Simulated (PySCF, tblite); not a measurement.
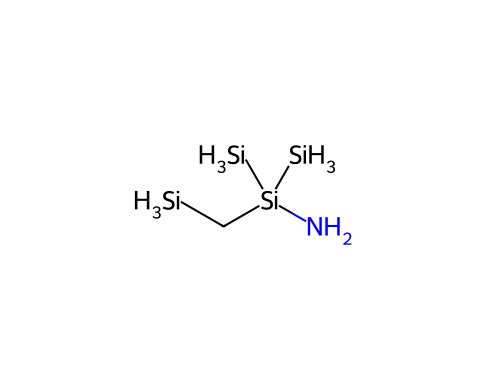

2D structure.

> Give its SMILES.

N[Si]([SiH3])([SiH3])C[SiH3]

> What is the molecular formula?

CH13NSi4.

More results for the same structure follow; atom numbers are the same in all pictures, views and colours differ. Computed geometry: GFN2-xTB optimisation. A GFN2-xTB frequency run at this geometry shows a minimum.

**Geometry**

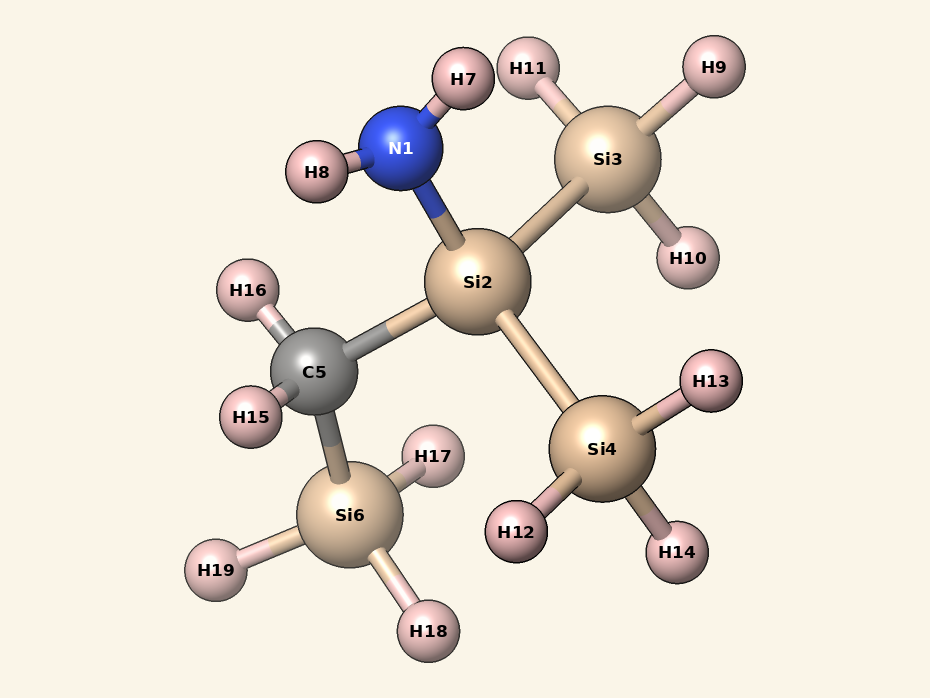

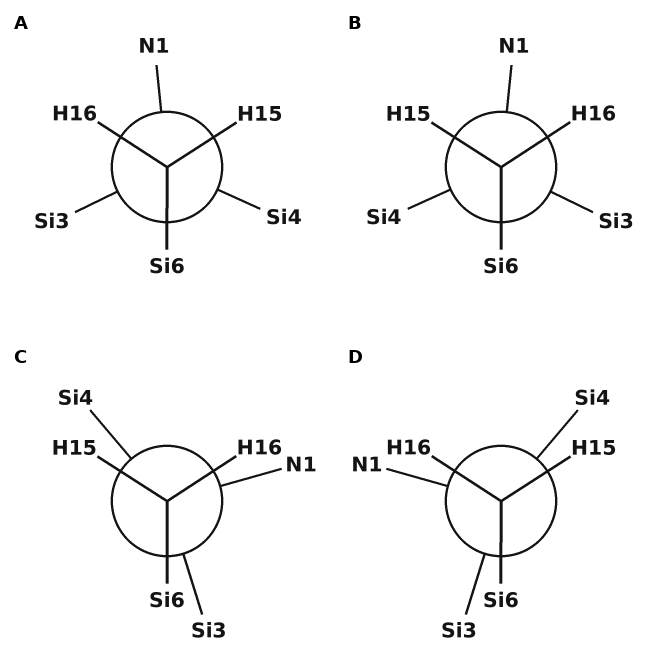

Atoms fade into the background with distance from the viewer. Bonds that would overlap in a projection are set slightly apart. A GFN2-xTB frequency run at this geometry shows a minimum.

> Which Newman projection shows the view along C5–Si2, with C5 in front?

A. The torsion angle Si6–C5–Si2–Si3 is 64°, synclinal (gauche).

**Excitation**

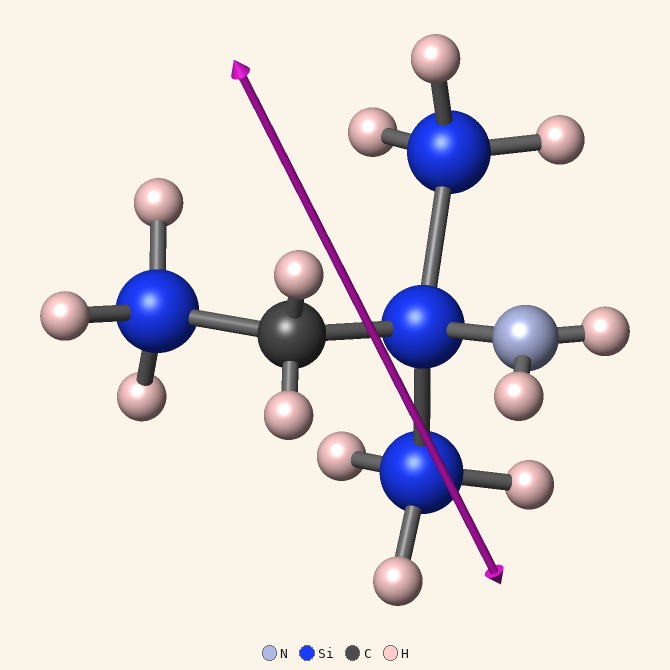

The double arrow shows the direction of the transition dipole to excited singlet state 7 (its length means nothing). A GFN2-xTB frequency run at this geometry shows a minimum. Properties computed with TDDFT CAM-B3LYP/def2-SVPD, vertical, gas phase, core orbitals frozen in the response (PySCF 2.14.0).

> Where does the transition lie, and how strong is it?

7.30 eV (170 nm), oscillator strength 0.14, of mixed character, with the largest part HOMO → LUMO+5 (weight 0.24); transition dipole 2.27 D.

**Polarisability**

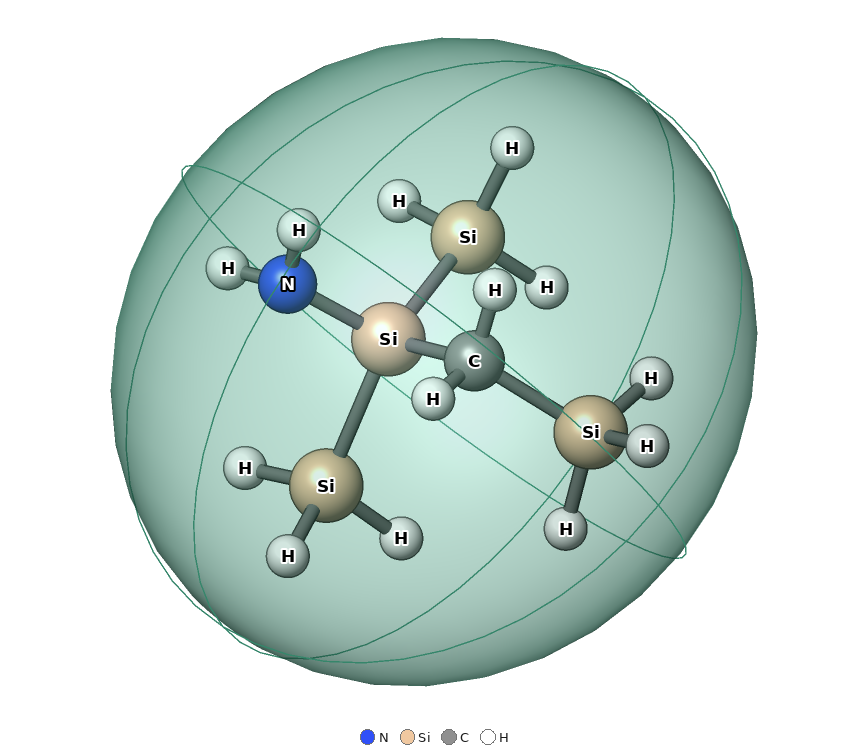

The ellipsoid shows the static dipole polarisability: its half-axes are proportional to the principal values. A GFN2-xTB frequency run at this geometry shows a minimum. Level of theory: CAM-B3LYP/def2-SVPD (PySCF 2.14.0).

> Give the principal values, the mean and the anisotropy.

Principal values 122.3, 137.4, 142.8 bohr³; mean 134.2 bohr³ (19.88 Å³); anisotropy 18.4 bohr³, so the longest axis is 1.17 times the shortest.

**NMR shielding**

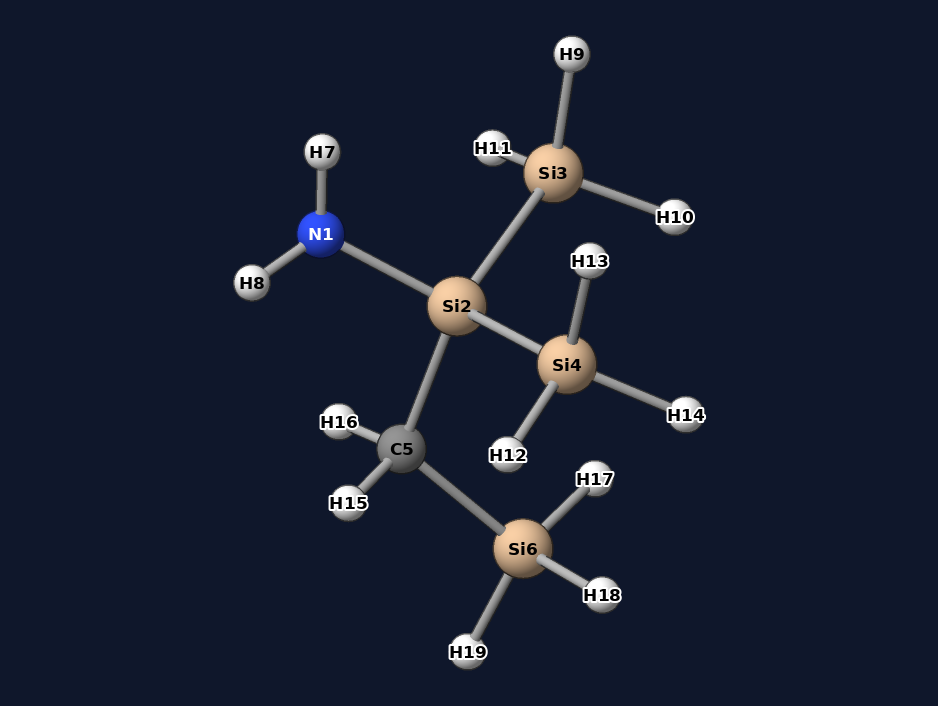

The questions are on isotropic NMR shieldings of the H atoms. A GFN2-xTB frequency run at this geometry shows a minimum. Properties computed with GIAO PBE0/pcSseg-1 NMR shielding, non-relativistic, gas phase (PySCF 2.14.0).

Give the isotropic NMR shieldings of the H atoms atom by atom.

```
atom  σ (ppm)
  H7    31.93
  H8    31.91
  H9    28.28
 H10    28.34
 H11    28.25
 H12    28.37
 H13    28.38
 H14    28.34
 H15    31.34
 H16    31.21
 H17    27.84
 H18    27.82
 H19    27.60
```

**Charges**

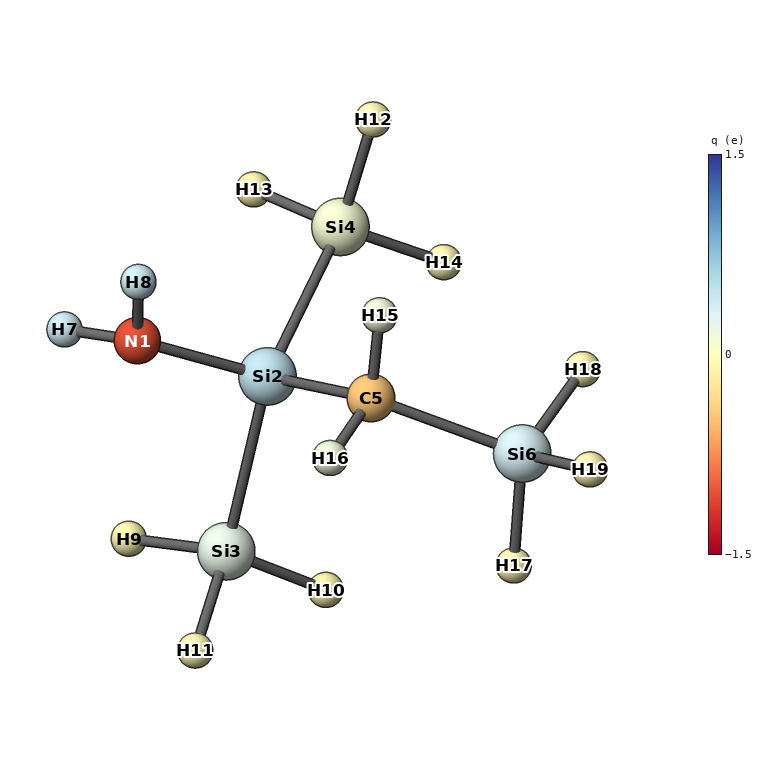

Atoms are coloured by their ESP-fitted charges. A GFN2-xTB frequency run at this geometry shows a minimum. Properties computed with PBE0/pcSseg-1, gas phase (PySCF 2.14.0).

Give the ESP-fitted charges atom by atom.

```json
{"atom": "N1", "value (e)": "−1.02"}
{"atom": "Si2", "value (e)": "0.46"}
{"atom": "Si3", "value (e)": "0.22"}
{"atom": "Si4", "value (e)": "0.10"}
{"atom": "C5", "value (e)": "−0.44"}
{"atom": "Si6", "value (e)": "0.33"}
{"atom": "H7", "value (e)": "0.39"}
{"atom": "H8", "value (e)": "0.38"}
{"atom": "H9", "value (e)": "−0.08"}
{"atom": "H10", "value (e)": "−0.11"}
{"atom": "H11", "value (e)": "−0.06"}
{"atom": "H12", "value (e)": "−0.05"}
{"atom": "H13", "value (e)": "−0.07"}
{"atom": "H14", "value (e)": "−0.07"}
{"atom": "H15", "value (e)": "0.14"}
{"atom": "H16", "value (e)": "0.14"}
{"atom": "H17", "value (e)": "−0.09"}
{"atom": "H18", "value (e)": "−0.09"}
{"atom": "H19", "value (e)": "−0.09"}
```

The geometry is semi-empirical. Around Si such bond lengths and angles can be off by a tenth of an ångström or more and by several degrees, and values that hang on the shape move with them.

Wall times with 19 atoms in the input: PBE0/pcSseg-1 NMR shielding in PySCF, 36 s; TDDFT CAM-B3LYP/def2-SVPD in PySCF, 82 s. They ran on one thread of Arm Neoverse V1. The hosts were shared with other jobs.
